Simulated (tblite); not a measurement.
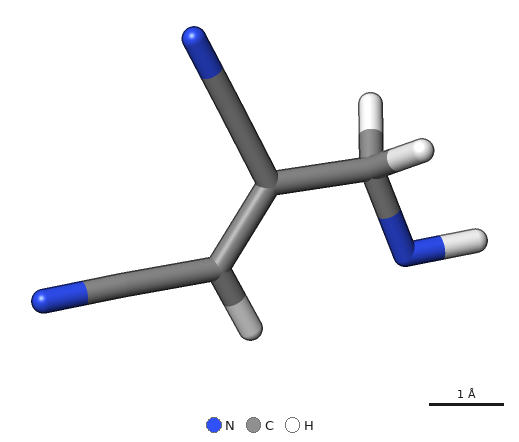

C5H4N3 (multiplicity 2), before the relaxation. A stick model, seen at a tilt.

All numbers below come from GFN2-xTB geometry optimisation, gas phase in tblite.

```xyz
12

N     3.4430   -0.3536   -1.0815
C     2.3343   -0.4777   -0.7266
C     1.0147   -0.6734   -0.2683
C     0.1119    0.3265   -0.0727
C     0.4793    1.6834   -0.2862
N     0.7847    2.7887   -0.4857
C    -1.3061    0.0797    0.4094
N    -1.5590   -1.3380    0.6160
H     0.7122   -1.7009   -0.0909
H    -2.0080    0.4926   -0.3203
H    -1.4676    0.6278    1.3461
H    -2.5382   -1.4556    0.9348
```

Q: Where does the relaxation end?

A: After 32 geometry steps the energy has fallen by 14.8 kJ/mol. The atom that moves furthest after the best rigid fit is N6 (0.078 Å). By element the largest moves are N 0.078 Å, H 0.054 Å, C 0.037 Å. Some distances before and after: C7–N8 1.455 → 1.388 Å, N1–C2 1.171 → 1.147 Å, N8–H12 1.036 → 1.016 Å, C5–N6 1.164 → 1.146 Å. Bond angles that change, for instance: H10–C7–H11 106.7° → 102.5°, C7–N8–H12 108.6° → 111.8°, N8–C7–H11 109.9° → 112.2°.

History of the run:

| step | E − E(0), kJ/mol |
| --- | --- |
| 0 | 0.00 |
| 1 | 16.48 |
| 2 | -12.34 |
| 3 | -13.00 |
| 4 | -13.34 |
| 5 | -13.81 |
| 6 | -14.04 |
| 7 | -14.20 |
| 8 | -14.36 |
| 9 | -14.45 |
| 10 | -14.53 |
| 11 | -14.61 |
| 12 | -14.70 |
| 13 | -14.75 |
| 15 | -14.78 |
| 16 | -14.79 |
| 17 | -14.80 |
| 18 | -14.80 |
| 19 | -14.81 |
| 20 | -14.81 |
| 22 | -14.82 |
| 23 | -14.82 |
| 24 | -14.82 |
| 25 | -14.82 |
| 26 | -14.82 |
| 27 | -14.83 |
| 29 | -14.83 |
| 30 | -14.83 |
| 31 | -14.84 |
| 32 | -14.84 |

Final geometry:

```xyz
12

N     3.4020   -0.3494   -1.0725
C     2.3224   -0.4912   -0.7117
C     1.0056   -0.6905   -0.2702
C     0.1300    0.3110   -0.0696
C     0.4741    1.6640   -0.2913
N     0.7127    2.7724   -0.4592
C    -1.2767    0.0580    0.4055
N    -1.5358   -1.2915    0.5995
H     0.6872   -1.7082   -0.0842
H    -1.9820    0.5201   -0.3181
H    -1.4518    0.6554    1.3261
H    -2.4864   -1.4506    0.9200
```

The end point in the same view:

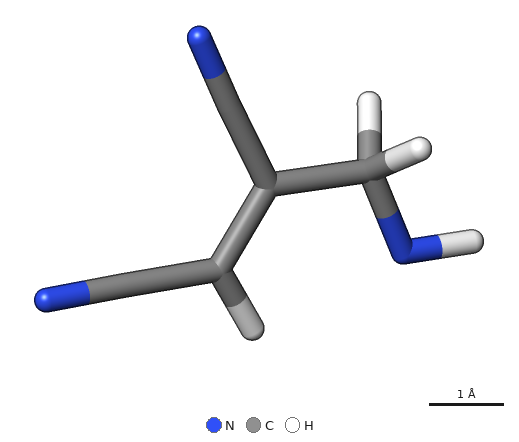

Time and hardware: the GFN2-xTB geometry optimisation behind this (12 atoms in its input) took 0.18 s on one thread of Arm Neoverse V1, with a peak memory of 0.18 GiB. The host was shared with other jobs.
